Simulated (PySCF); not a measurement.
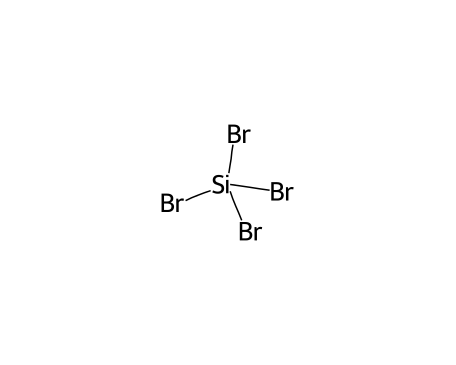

The drawing above gives the connectivity. The computed structure is the end point of a PBE0-D3(BJ)/def2-SVP optimisation. No frequency run is at hand to confirm it as a minimum.

What does the molecule look like in three dimensions?

Formula SiBr4. Its SMILES string is `Br[Si](Br)(Br)Br`. Coordination: 1 Si tetrahedral.

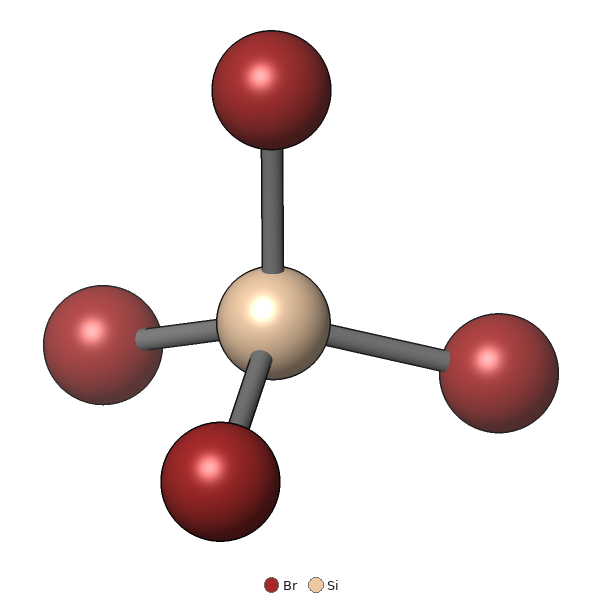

Cost: the PBE0-D3(BJ)/def2-SVP geometry optimisation behind this (5 atoms in its input) took 1.8 min of wall time on one thread of Intel Xeon Platinum 8259CL, with a peak memory of 0.81 GiB. The host was shared, so the time is rough.
